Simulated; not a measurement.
# Pd(111) / 1 layer Au(111) / Pd(111): conductance against the energy step

Aim: how far does the energy step move the conductance of Pd(111) / 1 layer Au(111) / Pd(111), and what does each rung cost?

Method: plane-wave DFT, PBE, PAW files; ballistic transport by layer matching (Landauer), zero bias.

**1. Starting point**

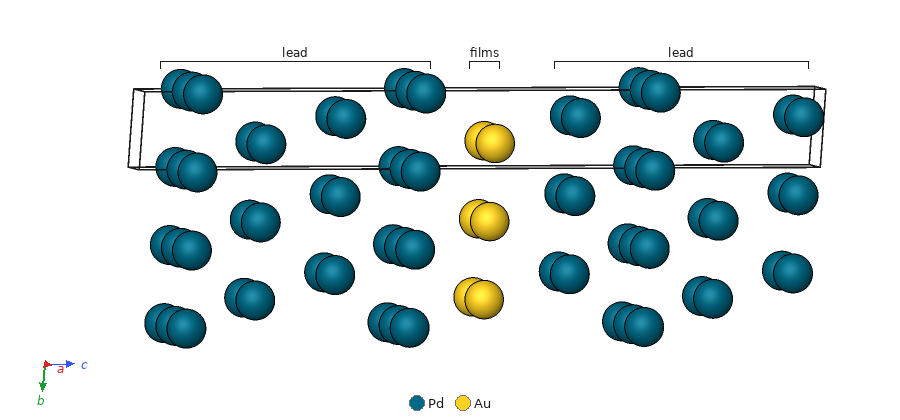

Start, viewed from the side, with the c axis across the page; palladium blue, gold yellow. 2×3×1 cells are drawn. Some periodic images of atoms are drawn too.

The cell holds 9 atoms: 8 Pd and 1 Au. Cell: a = 2.751 Å, b = 2.751 Å, c = 20.554 Å, α = 90.0°, β = 90.0°, γ = 120.0°. It derives from Pd and Au. Regions: lead, 8 atoms (8 Pd); films, 1 atom (1 Au). The structure is stacked along c, and the current runs across the ab planes.

**2. Rung 1**

This rung of a ladder sets the energy step to 0.038 eV. Energies from -0.27 to 0.27 eV in steps of 0.038 eV cover the slope of the Fermi function at 300 K, so the program can form a conductance.

input.yaml reads:

```yaml
crystal:
  lattice:
    - [2.7505039575, 0.0, 0.0]
    - [-1.3752519787, 2.3820063004, 0.0]
    - [0.0, 0.0, 20.5544674544]
  atoms:
    - { symbol: Pd, position: [0.0, 0.0, 0.0546299018] }
    - { symbol: Pd, position: [0.3333333333, 0.6666666667, 0.1638897054] }
    - { symbol: Pd, position: [0.6666666667, 0.3333333333, 0.273149509] }
    - { symbol: Pd, position: [0.0, 0.0, 0.3824093126] }
    - { symbol: Au, position: [0.3333333333, 0.6666666667, 0.5] }
    - { symbol: Pd, position: [0.6666666667, 0.3333333333, 0.6175906874] }
    - { symbol: Pd, position: [0.0, 0.0, 0.726850491] }
    - { symbol: Pd, position: [0.3333333333, 0.6666666667, 0.8361102946] }
    - { symbol: Pd, position: [0.6666666667, 0.3333333333, 0.9453700982] }
kpoints:
  mp_grid: { grid: [13, 13, 2] }
hamiltonian:
  xc: pbe
scf:
  occupations: { method: fermi_dirac, width: 0.1 }
output:
  transmission:
    leads: [[0, 1]]
    kmesh: [20, 20]
    e_range: [-0.27, 0.27]
    de: 0.038
```

Run with:

```bash
$ dft run input.yaml --threads 4 --pin off --max-ram 8192MiB --backend cpu --events-out ev --progress --plain --runs-dir out
```

Numbers of over 12 decimals in the logs are rounded to 6 here.

What it wrote:

```text
Engine: dft, aarch64-unknown-linux-gnu
Pseudopotentials: kind: paw
Pseudopotential: Pd, paw, valence charge 18, recommended cutoff 420 eV (normal), Pd.paw
Pseudopotential: Au, paw, valence charge 19, recommended cutoff 420 eV (normal), Au.paw
Functional definition: PBE
  parameter kappa = 0.804
  parameter beta = 0.066725
  exchange = pbe_x(kappa = kappa, mu = beta*pi^2/3)
  correlation = pbe_c(beta = beta)
Crystal: 9 atoms, lattice volume = 134.667 Å³
Basis set: ecut = 420 eV, 2619 PW (Γ)
Bands: 98, of which v1, the nominal top of the filled ones, is band 82 counted from 1 (81 counted from 0)
Symmetry: 12 space group operations
Space group: P-3m1 (ITA 164), of the structure as read, at distance tolerance 5.1e-5 Å
k-points: 42 of 338
Non-local potential: Pd, projectors of the file, l = 0: 2, l = 1: 2, l = 2: 2, l = 3: 1
Non-local potential: Au, projectors of the file, l = 0: 3, l = 1: 2, l = 2: 2, l = 3: 1
PAW form: soft (Blöchl's): semilocal exchange-correlation on the pseudo side does not see the compensation charge
PAW one-centre angular grid: Pd, 590 points (default); XC on 64 Gauss nodes
PAW one-centre angular grid: Au, 590 points (default); XC on 64 Gauss nodes
Initial density: superposition of atomic densities (neutral atoms: chi_scale 0, normalization atom), corrected by the library's trained network
Initial wavefunctions: pseudopotential atomic-orbital guess
Functional: x = pbe(κ = 0.804, μ = 0.219515), c = pbe(β = 0.066725)
SCF iter   1: F=—  HF=-68932.313670 eV  |F-HF|=—  |Δ(HF+E_count)|=         —  Δρ=7.37e-3  dr2=1.67e0  ethr=1.77e-3  ⟨swp⟩=5.5  Hψ=14406  notcnv=0  defer=143
preconditioner: auto → Kerker (q_TF=auto, 2.817 Å⁻¹)  [metal: Δε(μ)=0.007 eV  Ē_g=9.244 eV  σ=0.100 eV  W_gap=0.02  n_scr=60 (ndim 8)  ℏωp=30.5 eV  f_vac=0.000  D(μ)=15.13/eV (n_scr^D=166)]
SCF iter   2: F=—  HF=-68932.306241 eV  |F-HF|=—  |Δ(HF+E_count)|=   7.43e-3  Δρ=3.73e-3  dr2=7.05e-1  ethr=1.02e-3  ⟨swp⟩=1.0  Hψ=4750  notcnv=0  defer=148
SCF iter   3: F=—  HF=-68932.298526 eV  |F-HF|=—  |Δ(HF+E_count)|=   7.72e-3  Δρ=1.14e-3  dr2=9.85e-2  ethr=4.33e-4  ⟨swp⟩=1.0  Hψ=3843  notcnv=0  defer=148
SCF iter   4: F=—  HF=-68932.296752 eV  |F-HF|=—  |Δ(HF+E_count)|=   1.77e-3  Δρ=5.42e-4  dr2=1.07e-3  ethr=6.04e-5  ⟨swp⟩=1.0  Hψ=3843  notcnv=0  defer=148
SCF iter   5: F=—  HF=-68932.296658 eV  |F-HF|=—  |Δ(HF+E_count)|=   9.40e-5  Δρ=1.40e-4  dr2=2.90e-4  ethr=6.55e-7  ⟨swp⟩=1.0  Hψ=4703  notcnv=0  defer=152
SCF iter   6: F=—  HF=-68932.296656 eV  |F-HF|=—  |Δ(HF+E_count)|=   2.36e-6  Δρ=5.73e-5  dr2=4.08e-5  ethr=1.78e-7  ⟨swp⟩=1.0  Hψ=3843  notcnv=0  defer=152
SCF iter   7: F=—  HF=-68932.296638 eV  |F-HF|=—  |Δ(HF+E_count)|=   1.76e-5  Δρ=1.85e-5  dr2=5.26e-6  ethr=2.50e-8  ⟨swp⟩=1.0  Hψ=3841  notcnv=0  defer=152
SCF iter   8: F=—  HF=-68932.296638 eV  |F-HF|=—  |Δ(HF+E_count)|=   1.16e-7  Δρ=6.32e-6  dr2=4.17e-7  ethr=3.23e-9  ⟨swp⟩=1.0  Hψ=3842  notcnv=0  defer=152
SCF iter   9: F=-68932.296638 eV  HF=-68932.296638 eV  |F-HF|=2.93e-8  |Δ(HF+E_count)|=   1.13e-8  Δρ=2.12e-6  dr2=3.09e-8  ethr=6.13e-11  ⟨swp⟩=8.0  Hψ=11786  notcnv=0
SCF 1 converged in 9 iterations: F = -68932.296638 eV  dr2 = 3.09e-8
  greatest PAW one-centre occupation: 1.000 electrons in one spin orbital (limit 2), on the Au atom at site 4 (counted from 0), in its partial waves of l = 0
transmission: 138 of 1364 steps passed
transmission: 274 of 1364 steps passed
[...]
transmission: 1364 of 1364 steps passed
SCF converged after 9 iterations
Free energy (F): -68932.296638 eV
Harris-Foulkes:  -68932.296638 eV  (|F-HF|=2.93e-8)
Internal energy: -68931.812099 eV  (E = F + TS)
E sigma→0 (E₀):  -68932.054368 eV
Entropy (-TS):   -0.484539 eV (-53.838 meV/atom)
Fermi energy:    19.981143 eV
--- Per-component energies (eV) ---
  E_band       = -1284.843564
  E_kinetic    = 4719.081543
  E_local      = -15765.145135  (includes V_loc(G=0)·N_el)
  E_nonlocal   = 1811.678744
  E_hartree    = 6459.112923
  E_xc         = -1579.784195
  E_vxc        = -1971.537813  (∫ρ·V_xc dr)
  E_paw        = -39708.836026  (= ΣΔE_a)
  E_vpaw       = -2997.153066  (= ΣTr[D̂ρ^β])
  E_aug_tail   = 0.003246  (compensation charges beyond the density's cutoff)
  E_ewald      = -24867.923198
  E_smearing   = -0.484539  (= −TS)
  E_closure    = 0.000000  (closes the sum)
  Σ components = -68932.296638   (vs F -68932.296638, Δ=0.00e0)
--- Band table (eV; the first three rows and the last of 42) ---
  k-point 0: bands = [... 78 lower, 18.8257, 18.8257, 19.1574, 19.1574, 19.3845, 19.3845, 19.7276, 19.7276, ... 12 higher]
  k-point 1: bands = [... 78 lower, 18.8807, 18.9377, 19.0740, 19.0740, 19.1786, 19.4676, 19.4676, 19.6705, ... 12 higher]
  k-point 2: bands = [... 78 lower, 18.7854, 18.9118, 18.9432, 19.0939, 19.0949, 19.4676, 19.5186, 19.6945, ... 12 higher]
  k-point 41: bands = [... 78 lower, 19.7556, 19.7797, 19.9316, 23.8684, 24.7940, 25.2091, 25.3408, 25.5357, ... 12 higher]
--- Transmission ---
  basis      : 55 plane waves across, 31 finite elements along
  points     : 44, standing for a mesh of 20 x 20
  filling    : by the input's occupations and mesh, since the crystals that have channels conduct as metals do. If one of these is a semiconductor, that mesh has misplaced its level
  energies   : 15 from -0.270000 to 0.262000 eV about the Fermi level, 0.038000 eV apart; the leads are filled to 0.000000 eV, and channels, transmission and decay are at -0.004000 eV
  crystal 0  : Pd1, at the sites [0, 1], period 2.2458 Å, over 17.97 Å; its Hamiltonian steps by up to 5.6 meV
    offset         : up to 0.0000 Å between an atom of the period and one for which it stands
    filled         : 48.0 meV over the level at which it is neutral
    channels       : 1.307500e0 a spin
    conductance    : 1.5534e15 S/m² at 300 K; may be off by some 0.0 % by where its bands' edges are placed, 5.0 % from the k-mesh, 16.0 % from the distance to neutral
    slowest decay  : 0.1608 /Å at (0.3500, 0.3000)
  junction   : crystal 0 to crystal 0, 0.70 to 19.01 Å
    transmission   : 6.215025e-1 a spin
    conductance    : 7.3868e14 S/m² at 300 K (7.1148e14 on every other point, 7.4663e14 on every other energy)
    error estimate : 1.1 % from the energy spacing and 1.5 % from band edges of the leads and from resonances (wavevectors taken as independent; lower de), 6.9 % from the k-mesh, 4.6 % from the steps of its leads' Hamiltonians or their offsets (lay more layers), 12.4 % from the distance to neutral
    resistance     : 7.0998e-4 Ω µm² beyond half of each lead's own
```

Run time: 32 s. Hardware: 4 threads of Arm Neoverse V1, shared host; peak memory 0.77 GiB.

In the SCF lines HF is the Harris–Foulkes energy and dr2 the Hartree energy of the density residual, in eV; the loop may stop once dr2 is under the threshold and the program's other checks hold. Hψ counts applications of the Hamiltonian.

Numbers from this step:

- free energy: -68932.2966 eV
- energy at zero smearing: -68932.0544 eV
- Fermi energy: 19.98 eV
- cell area: 6.552 Å²
- step of the lead's potential: 5.6 meV
- ballistic conductance of the lead: 1.55e15 S/m²
- estimated errors of the lead's conductance: 0, 5, 16 % (band edges, k-mesh, distance from neutral)
- lead conductance per cell: 1.314 G₀
- conductance of the junction: 7.39e14 S/m²
- junction conductance per cell: 0.6246 G₀
- estimated errors of the junction's conductance: 1.1, 1.5, 6.9, 4.6, 12.4 % (energy step, band edges, k-mesh, leads' steps, distance from neutral)
- area resistance that the stack adds (contact term taken off, spin by spin): 0.7100 fΩ m²

Per spin. Transmission, zone mean against energy, zero at the Fermi level:

```
energy (eV)  transmission, zone mean
     -0.270                    0.938
     -0.232                    0.959
     -0.194                    0.922
     -0.156                    0.864
     -0.118                    0.790
     -0.080                    0.761
     -0.042                    0.705
     -0.004                    0.622
      0.034                    0.550
      0.072                    0.530
      0.110                    0.510
      0.148                    0.483
      0.186                    0.467
      0.224                    0.450
      0.262                    0.440
```

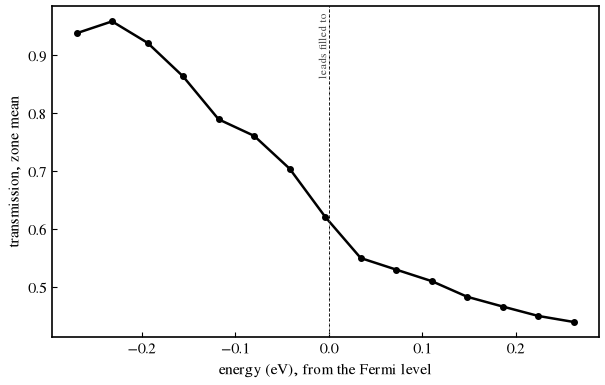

Transmission, zone mean, plotted against energy.

Per spin. Table of open channels, zone mean, lead by energy, zero at the Fermi level:

| energy (eV) | open channels, zone mean, lead |
| --- | --- |
| -0.270 | 1.88 |
| -0.232 | 2.02 |
| -0.194 | 2.01 |
| -0.156 | 2.12 |
| -0.118 | 1.94 |
| -0.080 | 1.67 |
| -0.042 | 1.44 |
| -0.004 | 1.31 |
| 0.034 | 1.20 |
| 0.072 | 0.932 |
| 0.110 | 0.887 |
| 0.148 | 0.873 |
| 0.186 | 0.873 |
| 0.224 | 0.618 |
| 0.262 | 0.497 |

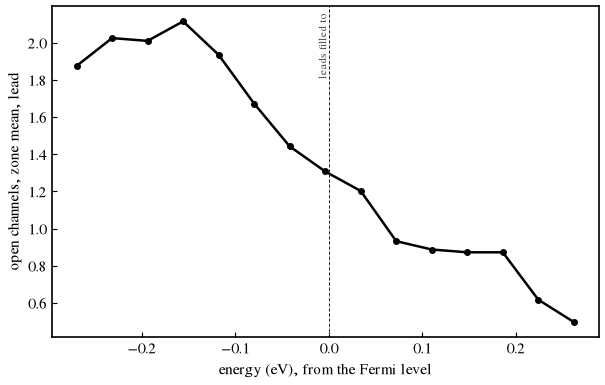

Open channels, zone mean, lead, plotted against energy.

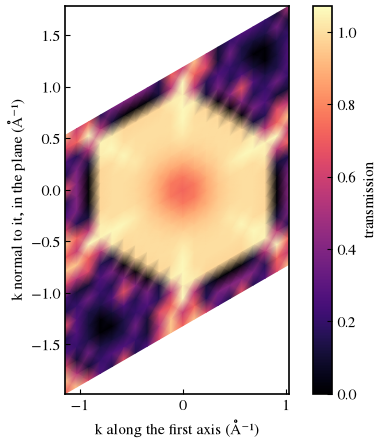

Transmission over k1 and k2. At -0.0040 eV from the Fermi level (the log's summary may quote the solved energy on the other side of it).

The lead's potential steps by 5.6 meV from period to period, small in itself. The program estimates the junction's conductance to 6.9 % from the k-mesh, 12 % from the leads' distance from neutral and 4.6 % from their steps.

By hand: 1/G − 1/G_lead = 1/0.7387 − 1/1.553 = 0.710 fΩ m² with G in 10¹⁵ S/m².

**3. Rung 2**

This rung of a ladder sets the energy step to 0.026 eV.

Changes to input.yaml since step 2:

```diff
@@ -26,2 +26,2 @@
     e_range: [-0.27, 0.27]
-    de: 0.038
+    de: 0.026
```

What it wrote:

```text
[...]
Crystal: 9 atoms, lattice volume = 134.667 Å³
Basis set: ecut = 420 eV, 2619 PW (Γ)
Bands: 98, of which v1, the nominal top of the filled ones, is band 82 counted from 1 (81 counted from 0)
Symmetry: 12 space group operations
[...]
k-points: 42 of 338
[...]
--- Transmission ---
  basis      : 55 plane waves across, 31 finite elements along
  points     : 44, standing for a mesh of 20 x 20
[...]
filled         : 48.4 meV over the level at which it is neutral
    channels       : 1.337500e0 a spin
[...]
slowest decay  : 0.1561 /Å at (0.3500, 0.3000)
  junction   : crystal 0 to crystal 0, 0.70 to 19.01 Å
    transmission   : 6.305156e-1 a spin
[...]
resistance     : 7.0939e-4 Ω µm² beyond half of each lead's own
[key lines of the parts left out:]
SCF converged after 9 iterations
Free energy (F): -68932.296638 eV
Fermi energy:    19.981143 eV
```

It took 34 s on 4 threads; peak memory 0.77 GiB.

Numbers from this step:

```
estimated errors of the lead's conductance                                 : 0, 5, 16.1 % (band edges, k-mesh, distance from neutral)
junction conductance per cell                                              : 0.6249 G₀
estimated errors of the junction's conductance                             : 0.1, 0, 6.9, 5.4, 12.6 % (energy step, band edges, k-mesh, leads' steps, distance from neutral)
area resistance that the stack adds (contact term taken off, spin by spin) : 0.7094 fΩ m²
```

The conductance of the junction is 7.4e14 S/m², 0.046 % over the 7.4e14 S/m² of the last finished run, within the error estimates, leads' steps apart, of 12 and 13 %.

**4. Rung 3**

This rung of a ladder sets the energy step to 0.013 eV.

Changes to input.yaml since step 3:

```diff
@@ -26,2 +26,2 @@
     e_range: [-0.27, 0.27]
-    de: 0.026
+    de: 0.013
```

What it wrote:

```text
[...]
Crystal: 9 atoms, lattice volume = 134.667 Å³
Basis set: ecut = 420 eV, 2619 PW (Γ)
Bands: 98, of which v1, the nominal top of the filled ones, is band 82 counted from 1 (81 counted from 0)
Symmetry: 12 space group operations
[...]
k-points: 42 of 338
[...]
--- Transmission ---
  basis      : 55 plane waves across, 31 finite elements along
  points     : 44, standing for a mesh of 20 x 20
[...]
filled         : 48.1 meV over the level at which it is neutral
    channels       : 1.307500e0 a spin
[...]
slowest decay  : 0.1661 /Å at (0.3500, 0.3000)
  junction   : crystal 0 to crystal 0, 0.70 to 19.01 Å
    transmission   : 6.157150e-1 a spin
[...]
resistance     : 7.0943e-4 Ω µm² beyond half of each lead's own
[key lines of the parts left out:]
SCF converged after 9 iterations
Free energy (F): -68932.296638 eV
Fermi energy:    19.981143 eV
```

It took 41 s on 4 threads; peak memory 0.77 GiB.

Numbers from this step:

* estimated errors of the lead's conductance: 0, 5, 16 % (band edges, k-mesh, distance from neutral)
* lead conductance per cell: 1.313 G₀
* estimated errors of the junction's conductance: 0.1, 0, 6.9, 5.2, 12.5 % (energy step, band edges, k-mesh, leads' steps, distance from neutral)

Per spin. The transmission, zone mean by energy, zero at the Fermi level:

| energy (eV) | transmission, zone mean |
| --- | --- |
| -0.270 | 0.938 |
| -0.231 | 0.960 |
| -0.192 | 0.920 |
| -0.153 | 0.858 |
| -0.101 | 0.762 |
| -0.062 | 0.742 |
| -0.023 | 0.652 |
| 0.003 | 0.616 |
| 0.016 | 0.602 |
| 0.055 | 0.548 |
| 0.094 | 0.524 |
| 0.146 | 0.485 |
| 0.185 | 0.467 |
| 0.224 | 0.450 |
| 0.263 | 0.440 |

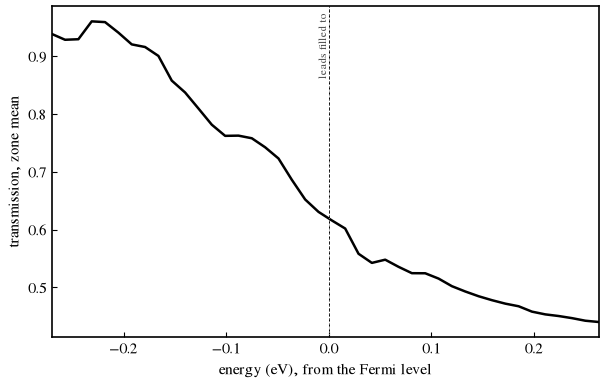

Transmission, zone mean against energy.

The conductance of the junction is 7.4e14 S/m², 0.0014 % under the 7.4e14 S/m² of the last finished run, within the error estimates, leads' steps apart, of 13 and 12 %.

**5. Rung 4**

This rung of a ladder sets the energy step to 0.0065 eV.

Changes to input.yaml since step 4:

```diff
@@ -26,2 +26,2 @@
     e_range: [-0.27, 0.27]
-    de: 0.013
+    de: 0.0065
```

What it wrote:

```text
[...]
Crystal: 9 atoms, lattice volume = 134.667 Å³
Basis set: ecut = 420 eV, 2619 PW (Γ)
Bands: 98, of which v1, the nominal top of the filled ones, is band 82 counted from 1 (81 counted from 0)
Symmetry: 12 space group operations
[...]
k-points: 42 of 338
[...]
--- Transmission ---
  basis      : 55 plane waves across, 31 finite elements along
  points     : 44, standing for a mesh of 20 x 20
[...]
filled         : 48.1 meV over the level at which it is neutral
    channels       : 1.307500e0 a spin
[...]
slowest decay  : 0.1661 /Å at (0.3500, 0.3000)
  junction   : crystal 0 to crystal 0, 0.70 to 19.01 Å
    transmission   : 6.157150e-1 a spin
[...]
resistance     : 7.0937e-4 Ω µm² beyond half of each lead's own
[key lines of the parts left out:]
SCF converged after 9 iterations
Free energy (F): -68932.296638 eV
Fermi energy:    19.981143 eV
```

The job ended after 57 s (4 threads; peak memory 0.77 GiB).

Numbers from this step:

- estimated errors of the junction's conductance: 0, 0, 6.9, 5.3, 12.5 % (energy step, band edges, k-mesh, leads' steps, distance from neutral)

Per spin. The transmission, zone mean by energy, zero at the Fermi level:

```
energy (eV)  transmission, zone mean
    -0.2505                    0.925
    -0.2245                    0.962
    -0.1985                    0.929
    -0.1530                    0.858
    -0.1010                    0.762
    -0.0490                    0.723
     0.0030                    0.616
     0.0485                    0.545
     0.1005                    0.523
     0.1525                    0.481
     0.1980                    0.458
     0.2500                    0.442
```

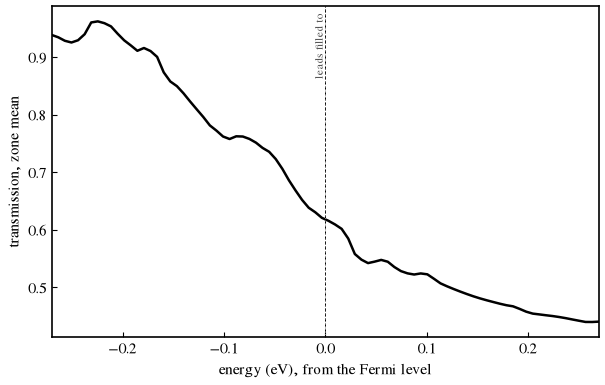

Transmission, zone mean against energy.

The conductance of the junction is 7.4e14 S/m², 0.0027 % over the 7.4e14 S/m² of the last finished run, within the error estimates, leads' steps apart, of 12 and 12 %.

**6. Cost and result by level**

Times are for 4 threads of Arm Neoverse V1, shared host. Results by setting:

```csv
no.,rung (eV),conductance of the junction (S/m²),"area resistance that the stack adds (contact term taken off, spin by spin) (fΩ m²)",time,memory (GiB)
1,0.0065,7.39e14,0.7094,57 s,0.77
2,0.013,7.39e14,0.7094,41 s,0.77
3,0.026,7.39e14,0.7094,34 s,0.77
4,0.038,7.39e14,0.7100,32 s,0.77
```

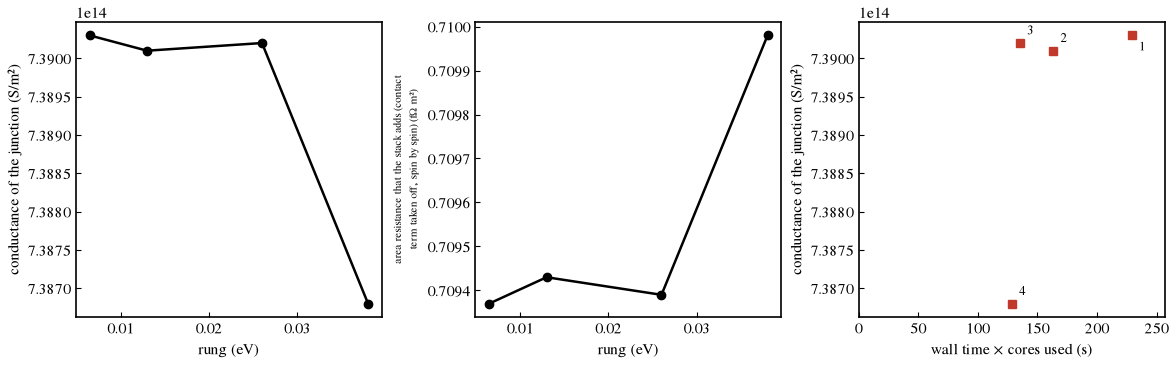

The series as plots; the last panel sets the first result against cost, with the runs numbered as in the table.

The runs together. The transmission, zone mean by energy, zero at the Fermi level:

```
energy (eV)  0.0065  0.013  0.026  0.038
    -0.2505   0.925  0.929  0.931  0.949
    -0.2310   0.960  0.960  0.944  0.958
    -0.2245   0.962  0.959  0.951  0.952
    -0.2180   0.959  0.959  0.959  0.945
    -0.1985   0.929  0.930  0.930  0.926
    -0.1530   0.858  0.858  0.869  0.858
    -0.1010   0.762  0.762  0.772  0.777
    -0.0490   0.723  0.723  0.714  0.715
     0.0030   0.616  0.616  0.616  0.608
     0.0485   0.545  0.545  0.541  0.543
     0.1005   0.523  0.520  0.519  0.515
     0.1525   0.481  0.481  0.481  0.481
     0.1980   0.458  0.458  0.458  0.462
     0.2500   0.442  0.442  0.442  0.443
```

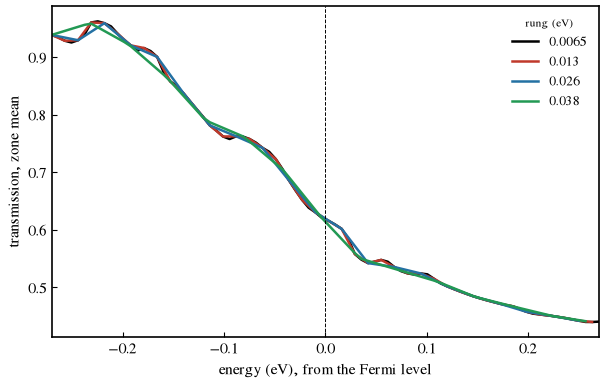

Transmission, zone mean against energy.

**7. Outcome**

```yaml
conductance_energy_step_0p038: 0.7387×10¹⁵ S/m²
conductance_energy_step_0p026: 0.7390×10¹⁵ S/m²
conductance_energy_step_0p013: 0.7390×10¹⁵ S/m²
conductance_energy_step_0p0065: 0.7390×10¹⁵ S/m²
```

Over the ladder the conductance spans 0.047 %. Distance from the last rung (0.0065, 57 s): 0.038: 0.047 % in 32 s; 0.026: 0.0014 % in 34 s; 0.013: 0.0027 % in 41 s. From 0.038 on, every rung lies within 2 % of the last, at 56 % of its time. The area resistance, a difference of two terms and so more sensitive, spans 0.709 to 0.710 fΩ m² over the rungs at advised settings. The last rung is a reference, not a proven limit, and errors from the settings that all rungs share don't show in this ladder. Spin-orbit coupling is left out, which matters for Au. The program's error estimate for the conductance, leads' steps apart, is near 13 %. Au(111) is compressed by 4.6 % in plane to fit Pd(111).

[Logs are printed without paths, hosts, clocks, repeated set-up lines and the standing remarks that a program may print on its own settings, such as how far it seeks lower states.]

[Hosts, paths, dates, database ids (printed as entryN), source tags and the programs' standing remarks are cut or masked in the printed files.]
